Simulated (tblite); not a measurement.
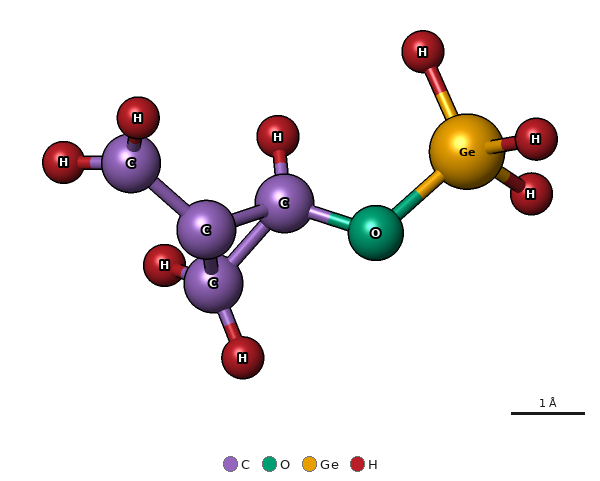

Figure 1. The structure as given in the input (ball-and-stick view, seen at a tilt). Sticks mark near contacts. Bond lengths as drawn: C–C 1.44 to 1.51 Å, C–H 1.08 to 1.11 Å, C–O 1.39 Å, Ge–H 1.55 to 1.57 Å and Ge–O 1.78 Å.

Run report: C$_{4}$H$_{8}$GeO (charge −1), geometry relaxation (part 1 of 3)

C$_{4}$H$_{8}$GeO, charge −1, multiplicity 2, computed with GFN2-xTB geometry optimisation, gas phase (tblite 0.8.0).

It belongs to a series of runs on one base structure; here: electron added.

**The input**
```
{"job": {"kind": "relax", "xc": "GFN2-xTB", "basis": "xTB"}, "charge": -1, "multiplicity": 2}
C     -2.266800     1.041100     0.417300
C     -1.357400    -0.059800     0.635100
C     -1.168000    -1.239200    -0.256000
C     -0.064900    -0.208800    -0.140900
O      1.015900    -0.574400     0.651600
Ge     2.544100     0.127800     0.061700
H     -3.069200     0.943000    -0.307800
H     -2.210400     1.935900     1.013200
H     -1.627500    -1.253700    -1.265700
H     -0.978900    -2.199700     0.273900
H      0.120700     0.439700    -1.002200
H      3.502700    -0.928400    -0.549300
H      2.274900     1.326600    -0.903500
H      3.284100     0.649300     1.350200
```

The first line tells a small driver script what to run in tblite; the rest is the geometry in Å.

Run on 1 CPU thread, shared host.

Launched with:
```bash
OMP_NUM_THREADS=1 python <driver script> task.json out
```

**What the program printed**
```
step      E/eV     max force
  0    -507.71037    2.794
  1    -507.92430    1.387
  2    -508.02085    0.724
  3    -508.06479    0.626
  4    -508.10111    0.387
  5    -508.11371    0.342
  6    -508.12125    0.262
  7    -508.12966    0.297
  8    -508.14068    0.370
  9    -508.15208    0.299
 10    -508.16155    0.273
 11    -508.16908    0.230
 12    -508.17591    0.249
 13    -508.18598    0.366
 14    -508.20886    0.513
 15    -508.22451    1.132
 16    -508.25394    0.574
 17    -508.30334    0.612
 18    -508.35064    0.644
 19    -508.42491    0.976
 20    -508.47216    1.754
 21    -508.65436    2.210
 22    -508.81505    2.411
 23    -509.14749    1.440
 24    -509.29745    1.044
 25    -509.36106    0.858
 26    -509.40336    0.477
 27    -509.43978    0.494
 28    -509.46105    0.420
 29    -509.48195    0.728
 30    -509.49986    0.405
 31    -509.51721    0.457
 32    -509.53904    0.503
 33    -509.55252    0.357
 34    -509.56440    0.236
 35    -509.56828    0.199
 36    -509.57121    0.157
 37    -509.57478    0.176
 38    -509.57894    0.149
 39    -509.58255    0.172
 40    -509.58524    0.157
 41    -509.58755    0.138
 42    -509.58996    0.124
 43    -509.59238    0.112
 44    -509.59436    0.104
 45    -509.59597    0.106
 46    -509.59775    0.118
 47    -509.60043    0.172
 48    -509.60443    0.188
 49    -509.60908    0.203
 50    -509.61330    0.165
 51    -509.61688    0.174
 52    -509.61940    0.124
 53    -509.62173    0.108
 54    -509.62514    0.144
 55    -509.62806    0.165
 56    -509.63255    0.150
 57    -509.63732    0.176
 58    -509.64157    0.184
 59    -509.64484    0.144
 60    -509.64732    0.147
 61    -509.65026    0.139
 62    -509.65372    0.124
 63    -509.65691    0.127
 64    -509.65968    0.127
 65    -509.66388    0.157
 66    -509.67002    0.188
 67    -509.67736    0.245
 68    -509.68281    0.219
 69    -509.68722    0.228
 70    -509.69360    0.157
 71    -509.70203    0.142
 72    -509.70790    0.155
 73    -509.71321    0.159
 74    -509.71708    0.175
 75    -509.72069    0.185
 76    -509.72492    0.180
 77    -509.72939    0.147
 78    -509.73324    0.154
 79    -509.73634    0.137
 80    -509.73918    0.122
 81    -509.74190    0.113
 82    -509.74404    0.101
 83    -509.74538    0.083
 84    -509.74613    0.076
 85    -509.74670    0.067
 86    -509.74719    0.043
 87    -509.74766    0.035
 88    -509.74782    0.028
 89    -509.74799    0.032
 90    -509.74813    0.033
 91    -509.74835    0.035
 92    -509.74864    0.040
 93    -509.74897    0.048
 94    -509.74922    0.037
 95    -509.74938    0.027
 96    -509.74953    0.026
 97    -509.74968    0.022
 98    -509.74980    0.026
 99    -509.74990    0.024
100    -509.75004    0.028
101    -509.75034    0.049
102    -509.75104    0.082
103    -509.75276    0.140
104    -509.75609    0.212
105    -509.75898    0.167
106    -509.76256    0.152
107    -509.76467    0.156
108    -509.76775    0.130
109    -509.77242    0.122
110    -509.77982    0.142
111    -509.78219    0.098
112    -509.78362    0.093
113    -509.78478    0.081
114    -509.78576    0.072
115    -509.78677    0.070
116    -509.78732    0.064
117    -509.78824    0.057
118    -509.78970    0.068
119    -509.79089    0.096
120    -509.79173    0.082
121    -509.79214    0.059
122    -509.79232    0.031
123    -509.79247    0.029
124    -509.79268    0.034
125    -509.79308    0.057
126    -509.79377    0.074
127    -509.79464    0.085
128    -509.79534    0.062
129    -509.79572    0.033
130    -509.79590    0.028
131    -509.79606    0.034
132    -509.79624    0.032
133    -509.79642    0.032
134    -509.79655    0.025
135    -509.79665    0.024
136    -509.79677    0.027
137    -509.79692    0.034
138    -509.79712    0.033
139    -509.79737    0.042
140    -509.79770    0.046
141    -509.79807    0.044
142    -509.79834    0.038
143    -509.79847    0.025
144    -509.79851    0.012
145    -509.79852    0.006
```

**Trajectory as extended XYZ (Å, eV, eV/Å), 34 of the 146 frames kept, from step=0 to step=145**
```
14
Properties=species:S:1:pos:R:3:forces:R:3 step=0 energy=-507.71037
C    -2.2668    1.0411    0.4173    0.5570  -1.2040  -0.1950
C    -1.3574   -0.0598    0.6351   -0.0660   1.2460  -0.4380
C    -1.1680   -1.2392   -0.2560    0.0400   0.3000  -0.1840
C    -0.0649   -0.2088   -0.1409   -2.6010  -0.1710   1.0050
O     1.0159   -0.5744    0.6516    2.7090   0.3910  -0.2060
Ge    2.5441    0.1278    0.0617   -0.2830  -0.0290   0.8630
H    -3.0692    0.9430   -0.3078   -0.3700   0.1240   0.1930
H    -2.2104    1.9359    1.0132    0.0080   0.0710  -0.0350
H    -1.6275   -1.2537   -1.2657    0.0120  -0.6280   0.2960
H    -0.9789   -2.1997    0.2739   -0.2220   0.4530  -0.7940
H     0.1207    0.4397   -1.0022    0.2780  -0.0850  -0.2440
H     3.5027   -0.9284   -0.5493   -0.1550   0.2590  -0.0770
H     2.2749    1.3266   -0.9035    0.2610  -0.5520   0.3600
H     3.2841    0.6493    1.3502   -0.1700  -0.1760  -0.5450
14
Properties=species:S:1:pos:R:3:forces:R:3 step=4 energy=-508.10111
C    -2.2815    1.0298    0.4090   -0.0890  -0.0040   0.0000
C    -1.3673   -0.0243    0.6285   -0.1650  -0.0530   0.0660
C    -1.1857   -1.2189   -0.2561    0.1020   0.1350   0.0190
C    -0.1131   -0.1859   -0.0872    0.2360  -0.0720  -0.0710
O     1.1254   -0.5518    0.6107   -0.3570  -0.1380  -0.0330
Ge    2.5680    0.1426    0.1040    0.2990  -0.0100  -0.2460
H    -3.1031    0.9480   -0.2876   -0.3420  -0.0210   0.0560
H    -2.2103    1.9265    0.9978   -0.0370   0.2250   0.0180
H    -1.6309   -1.3092   -1.2559   -0.0090  -0.0850  -0.0440
H    -1.0001   -2.1801    0.2171   -0.0770  -0.0910  -0.0220
H     0.1368    0.4103   -0.9941    0.0580  -0.0400   0.0350
H     3.4826   -0.8979   -0.5528   -0.0220   0.1390  -0.0240
H     2.3008    1.2712   -0.8696    0.1650  -0.1030   0.0320
H     3.2778    0.6393    1.3140    0.2390   0.1190   0.2150
14
Properties=species:S:1:pos:R:3:forces:R:3 step=9 energy=-508.15208
C    -2.3183    1.0391    0.4067   -0.0210   0.0230  -0.0270
C    -1.3918   -0.0192    0.6182    0.0290   0.0660  -0.2040
C    -1.1825   -1.2142   -0.2621   -0.1760  -0.0290   0.0320
C    -0.1122   -0.1865   -0.0846   -0.0230   0.0830  -0.0660
O     1.1270   -0.5759    0.5941    0.0850   0.0650   0.0260
Ge    2.6040    0.1344    0.1154   -0.0840   0.0670   0.2700
H    -3.1977    0.9433   -0.2355    0.0630  -0.0600   0.2860
H    -2.2276    1.9628    0.9750   -0.0300  -0.1670  -0.1550
H    -1.6269   -1.3324   -1.2608    0.0140   0.0790  -0.0890
H    -1.0263   -2.1882    0.2024    0.0180   0.0240   0.1000
H     0.1569    0.4006   -0.9926   -0.0320  -0.0070   0.0250
H     3.4963   -0.8729   -0.5740    0.1370  -0.0890  -0.0060
H     2.3589    1.2483   -0.8690    0.0780   0.0480   0.0130
H     3.3395    0.6604    1.3447   -0.0570  -0.1010  -0.2050
14
Properties=species:S:1:pos:R:3:forces:R:3 step=13 energy=-508.18598
C    -2.3476    1.0457    0.3958    0.0350   0.0070  -0.1020
C    -1.4056    0.0002    0.5656    0.0340  -0.0190   0.0670
C    -1.2045   -1.2161   -0.2703    0.1570   0.0420  -0.1190
C    -0.1260   -0.1838   -0.1007    0.0020  -0.0610  -0.0270
O     1.1292   -0.5797    0.5929   -0.1530   0.1630   0.0530
Ge    2.6236    0.1271    0.1580    0.0510  -0.1610  -0.3250
H    -3.2883    0.9133   -0.1215   -0.1290  -0.2140   0.0970
H    -2.2458    1.9753    0.9280    0.1170   0.1320   0.1080
H    -1.6196   -1.3324   -1.2843   -0.0290  -0.0480   0.0130
H    -1.0490   -2.1836    0.2162   -0.0520   0.1180  -0.0130
H     0.1710    0.3957   -0.9955    0.0360   0.0030  -0.1180
H     3.5390   -0.8652   -0.5845   -0.0440   0.0420   0.1730
H     2.4326    1.2415   -0.8607   -0.0060  -0.0190   0.1500
H     3.3904    0.6616    1.3388   -0.0180   0.0140   0.0430
14
Properties=species:S:1:pos:R:3:forces:R:3 step=18 energy=-508.35064
C    -2.4632    1.0544    0.3101    0.0370  -0.1470   0.4760
C    -1.4570    0.0805    0.3712   -0.2010   0.0480  -0.3920
C    -1.2222   -1.2019   -0.3468   -0.1430   0.0770   0.0920
C    -0.1602   -0.1678   -0.1844    0.1820   0.5320   0.0610
O     1.0353   -0.4812    0.6257   -0.3850   0.0970  -0.0780
Ge    2.6932    0.0246    0.1879   -0.0660   0.0830   0.6350
H    -3.5115    0.7097    0.3728    0.5720   0.2310   0.1050
H    -2.2515    2.0169    0.7877   -0.2020  -0.2460  -0.2460
H    -1.6147   -1.3479   -1.3611   -0.0430  -0.2890   0.1010
H    -1.1412   -2.0992    0.2649   -0.0100  -0.1080  -0.2610
H     0.2189    0.3782   -1.0662   -0.0370  -0.0540  -0.1220
H     3.6895   -0.8559   -0.5355    0.3520  -0.2930  -0.4020
H     2.6578    1.2259   -0.7510   -0.1470  -0.0870  -0.0820
H     3.5260    0.6631    1.3024    0.0920   0.1560   0.1130
14
Properties=species:S:1:pos:R:3:forces:R:3 step=22 energy=-508.81505
C    -2.5501    1.0053    0.3783    2.4000   0.0080   0.2320
C    -1.5595    0.1450    0.1319    0.4870   0.2820  -0.7170
C    -1.1757   -1.1755   -0.4231   -1.1940   0.1820   0.1980
C    -0.1684   -0.0411   -0.2671   -0.0350  -0.9160  -0.5840
O     0.7536   -0.3283    0.6851   -0.5020   0.7940   0.2340
Ge    2.6823   -0.1424    0.2731    0.4660   0.3340   0.7120
H    -3.4005    0.5925    0.7723   -2.3030  -0.4610   0.4500
H    -2.2822    2.0114    0.6577   -0.1980   0.1810  -0.1080
H    -1.6374   -1.4446   -1.3537   -0.0150   0.1170  -0.7400
H    -1.2104   -2.0422    0.2207    0.5000   0.0350   0.3850
H     0.2438    0.3850   -1.2192   -0.2780  -0.0270   0.5730
H     3.9112   -0.9653   -0.5985    0.7250  -0.1100  -0.5930
H     2.7138    1.2270   -0.6924   -0.1360  -0.4120  -0.0080
H     3.6789    0.7727    1.4128    0.0830  -0.0080  -0.0360
14
Properties=species:S:1:pos:R:3:forces:R:3 step=26 energy=-509.40336
C    -2.5084    0.9661    0.5192   -0.1530   0.0130  -0.0190
C    -1.5879    0.1776    0.0186   -0.0690  -0.2070   0.2110
C    -1.2656   -1.1874   -0.4393    0.1780   0.0370  -0.2030
C    -0.1867   -0.1074   -0.3253   -0.2630   0.2060  -0.2790
O     0.6592   -0.2422    0.7025    0.1640   0.2460   0.3740
Ge    2.7113   -0.1345    0.4033    0.2620  -0.0570  -0.2790
H    -3.4813    0.6161    0.8471   -0.0430  -0.0380  -0.2460
H    -2.3517    2.0287    0.5965    0.1470   0.0890   0.2890
H    -1.6322   -1.4599   -1.4193   -0.0360  -0.0270  -0.1310
H    -1.1938   -2.0299    0.2380   -0.0950   0.1480   0.1080
H     0.2420    0.3797   -1.2139   -0.1350  -0.3120  -0.0890
H     4.0725   -1.0197   -0.7199    0.1500  -0.0980  -0.0800
H     2.7366    1.1934   -0.7232   -0.2020  -0.1870   0.1460
H     3.7853    0.8188    1.4937    0.0930   0.1870   0.1970
14
Properties=species:S:1:pos:R:3:forces:R:3 step=31 energy=-509.51721
C    -2.5019    0.9653    0.5279   -0.4330   0.1440   0.0280
C    -1.6019    0.1551    0.0345    0.1000   0.1650  -0.2320
C    -1.2610   -1.1906   -0.4583    0.0850   0.0750   0.0610
C    -0.1969   -0.0843   -0.3130    0.0280  -0.1730   0.0000
O     0.6580   -0.1556    0.7242    0.1540   0.0080  -0.1380
Ge    2.7631   -0.1402    0.3670   -0.1610  -0.1610   0.0960
H    -3.5054    0.6244    0.7698    0.0210   0.0630  -0.0910
H    -2.3195    2.0246    0.6809    0.1170  -0.2610   0.1460
H    -1.6332   -1.4704   -1.4444    0.1730   0.0650   0.1990
H    -1.2031   -2.0032    0.2507   -0.1160  -0.0860   0.0270
H     0.2112    0.3218   -1.2461   -0.0640   0.0690   0.0190
H     4.1260   -1.0538   -0.7694    0.0940  -0.0210  -0.0840
H     2.6618    1.1323   -0.6973   -0.0210   0.0180  -0.0750
H     3.8021    0.8739    1.5515    0.0230   0.0950   0.0440
14
Properties=species:S:1:pos:R:3:forces:R:3 step=35 energy=-509.56828
C    -2.5251    0.9715    0.5101    0.0460  -0.0560  -0.0300
C    -1.6013    0.1666    0.0422    0.0290  -0.0440   0.0740
C    -1.2550   -1.1881   -0.4299   -0.0470   0.0100  -0.0440
C    -0.1899   -0.0969   -0.2926    0.0450   0.0310   0.0400
O     0.7130   -0.1640    0.7021   -0.0140  -0.0600   0.0180
Ge    2.7607   -0.1546    0.3719    0.0380  -0.0070   0.0720
H    -3.5546    0.6672    0.6592    0.0360  -0.0480  -0.0100
H    -2.2932    1.9935    0.7676   -0.0040   0.0250   0.0140
H    -1.5944   -1.4553   -1.4221    0.0510  -0.0900  -0.0750
H    -1.2283   -2.0218    0.2635   -0.1080   0.1640   0.0320
H     0.1802    0.3123   -1.2422   -0.0180   0.0660   0.0430
H     4.1478   -1.0639   -0.8274    0.0090  -0.0510  -0.0510
H     2.6193    1.1083   -0.7271    0.0080   0.0270  -0.0580
H     3.8200    0.9248    1.6025   -0.0730   0.0330  -0.0250
14
Properties=species:S:1:pos:R:3:forces:R:3 step=40 energy=-509.58524
C    -2.5191    0.9697    0.5047   -0.0050   0.0100   0.0480
C    -1.5884    0.1653    0.0562   -0.0340   0.0620  -0.1210
C    -1.2554   -1.1815   -0.4384    0.0390   0.0210   0.0070
C    -0.1785   -0.0999   -0.2723   -0.0390  -0.0310  -0.0180
O     0.7351   -0.1966    0.7080    0.0140  -0.0490   0.0400
Ge    2.7659   -0.1606    0.3877    0.0320   0.0410  -0.1480
H    -3.5537    0.6647    0.6060    0.0060  -0.0040   0.0000
H    -2.2843    1.9794    0.8065   -0.0330   0.0040   0.0130
H    -1.5614   -1.4760   -1.4357    0.0000   0.0200   0.0410
H    -1.2744   -1.9830    0.2880    0.0040  -0.0430  -0.0180
H     0.1656    0.3401   -1.2195    0.0820   0.0010   0.0960
H     4.1559   -1.0919   -0.8654   -0.0230  -0.0520  -0.0030
H     2.6016    1.1114   -0.7599    0.0100  -0.0490   0.0400
H     3.7905    0.9585    1.6118   -0.0520   0.0700   0.0230
14
Properties=species:S:1:pos:R:3:forces:R:3 step=44 energy=-509.59436
C    -2.5167    0.9712    0.5084   -0.0600  -0.0260  -0.0280
C    -1.5860    0.1756    0.0436    0.0470  -0.0050   0.0930
C    -1.2520   -1.1759   -0.4413   -0.0490   0.0050   0.0080
C    -0.1723   -0.1049   -0.2571    0.0580  -0.0180   0.0020
O     0.7468   -0.2297    0.7176   -0.0330   0.0300   0.0220
Ge    2.7774   -0.1535    0.3633   -0.0040  -0.0300   0.0660
H    -3.5537    0.6618    0.5812    0.0270   0.0320   0.0110
H    -2.2897    1.9770    0.8278   -0.0220  -0.0070   0.0160
H    -1.5455   -1.4843   -1.4365   -0.0050   0.0430  -0.0240
H    -1.2973   -1.9712    0.2935    0.0400   0.0030  -0.0410
H     0.1834    0.3560   -1.1871    0.0830  -0.0460  -0.0300
H     4.1485   -1.1175   -0.8857   -0.0090  -0.0330  -0.0400
H     2.5981    1.1019   -0.7686   -0.0060   0.0100  -0.0240
H     3.7582    0.9930    1.6186   -0.0670   0.0420  -0.0310
14
Properties=species:S:1:pos:R:3:forces:R:3 step=48 energy=-509.60443
C    -2.5072    0.9729    0.5076    0.1370   0.1000  -0.0040
C    -1.5574    0.1830    0.0728   -0.0330  -0.0080  -0.0960
C    -1.2522   -1.1651   -0.4388    0.1850   0.0090  -0.0340
C    -0.1472   -0.1224   -0.2294   -0.0340   0.0990   0.0650
O     0.7695   -0.2700    0.7434    0.0830  -0.0440   0.0370
Ge    2.7833   -0.1498    0.3542   -0.0380  -0.0450   0.0920
H    -3.5450    0.6799    0.4986   -0.1450  -0.0830   0.0720
H    -2.2973    1.9619    0.8866    0.0170   0.0130  -0.0420
H    -1.5240   -1.4701   -1.4413   -0.0560   0.0870  -0.0040
H    -1.3075   -1.9624    0.2905    0.0100  -0.0650  -0.0130
H     0.2262    0.3583   -1.1452   -0.0310  -0.0810   0.0070
H     4.1268   -1.1715   -0.9387   -0.0200  -0.0240  -0.0400
H     2.5612    1.0938   -0.8021   -0.0150  -0.0020  -0.0120
H     3.6700    1.0609    1.6195   -0.0600   0.0440  -0.0290
14
Properties=species:S:1:pos:R:3:forces:R:3 step=53 energy=-509.62173
C    -2.4914    0.9768    0.5045   -0.0800  -0.0420   0.0330
C    -1.5310    0.1941    0.0771    0.0310   0.0020   0.0810
C    -1.2219   -1.1503   -0.4448   -0.0690  -0.0070   0.0290
C    -0.1169   -0.1218   -0.1964    0.0340  -0.0520  -0.0180
O     0.7890   -0.3086    0.7856    0.0030   0.0360  -0.0460
Ge    2.7764   -0.1596    0.3661   -0.0170   0.0480  -0.0040
H    -3.5333    0.6672    0.4852    0.1030  -0.0090   0.0300
H    -2.3073    1.9607    0.9077    0.0690   0.0240  -0.0680
H    -1.5215   -1.4180   -1.4503    0.0870   0.0240  -0.0330
H    -1.2994   -1.9642    0.2653   -0.0090  -0.0270  -0.0220
H     0.2898    0.3370   -1.1039   -0.0270   0.0810  -0.0420
H     4.0873   -1.2399   -0.9848   -0.0450  -0.0300  -0.0010
H     2.5371    1.0877   -0.8240   -0.0480  -0.0790   0.0230
H     3.5424    1.1384    1.5904   -0.0300   0.0300   0.0410
14
Properties=species:S:1:pos:R:3:forces:R:3 step=57 energy=-509.63732
C    -2.4583    0.9749    0.5204    0.1210   0.0180  -0.0410
C    -1.4867    0.1995    0.1091   -0.0060  -0.0550   0.0050
C    -1.2023   -1.1357   -0.4445    0.0960  -0.0380  -0.0390
C    -0.0804   -0.1334   -0.1692   -0.0480   0.1100  -0.0560
O     0.8259   -0.3293    0.8085   -0.0010  -0.0610  -0.0180
Ge    2.7619   -0.1424    0.3733    0.0960  -0.0330  -0.0160
H    -3.4839    0.6396    0.4607   -0.1180   0.0830   0.1000
H    -2.2766    1.9640    0.9106   -0.0460   0.0000   0.0120
H    -1.4826   -1.3570   -1.4672    0.0430  -0.0160   0.0110
H    -1.2950   -1.9727    0.2319   -0.0230  -0.0820   0.0220
H     0.3215    0.3492   -1.0657    0.0090   0.0460  -0.0680
H     4.0150   -1.3267   -1.0264   -0.0840  -0.0090   0.0350
H     2.4657    1.0450   -0.8349   -0.0310  -0.0220  -0.0330
H     3.3752    1.2245    1.5711   -0.0060   0.0590   0.0850
14
Properties=species:S:1:pos:R:3:forces:R:3 step=62 energy=-509.65372
C    -2.4419    0.9747    0.5232   -0.0890  -0.0220   0.0100
C    -1.4755    0.1843    0.1248   -0.0330   0.0390  -0.0090
C    -1.1759   -1.1416   -0.4467   -0.0620   0.0180  -0.0400
C    -0.0667   -0.1276   -0.1712    0.0470  -0.0610   0.0140
O     0.8502   -0.3547    0.7931    0.0210   0.0340  -0.0090
Ge    2.7808   -0.1368    0.3850   -0.0240   0.0470   0.0190
H    -3.4814    0.6551    0.5099    0.1090   0.0270  -0.0090
H    -2.2676    1.9782    0.8816    0.0750  -0.0440   0.0480
H    -1.4496   -1.3293   -1.4748   -0.0540  -0.0580  -0.0960
H    -1.2848   -2.0049    0.1968    0.1020   0.0270   0.0290
H     0.3302    0.3716   -1.0645   -0.0240  -0.0190   0.0130
H     3.9348   -1.3609   -1.0320   -0.0920  -0.0130   0.0530
H     2.4356    1.0048   -0.8488    0.0270   0.0190  -0.0490
H     3.3112    1.2868    1.6014   -0.0030   0.0040   0.0280
```

The GFN2-xTB geometry optimisation behind this (14 atoms in its input) took 0.68 s of wall time on one thread of Arm Neoverse V2, with a peak memory of 0.18 GiB. The machine was shared with other jobs, which can slow a run.
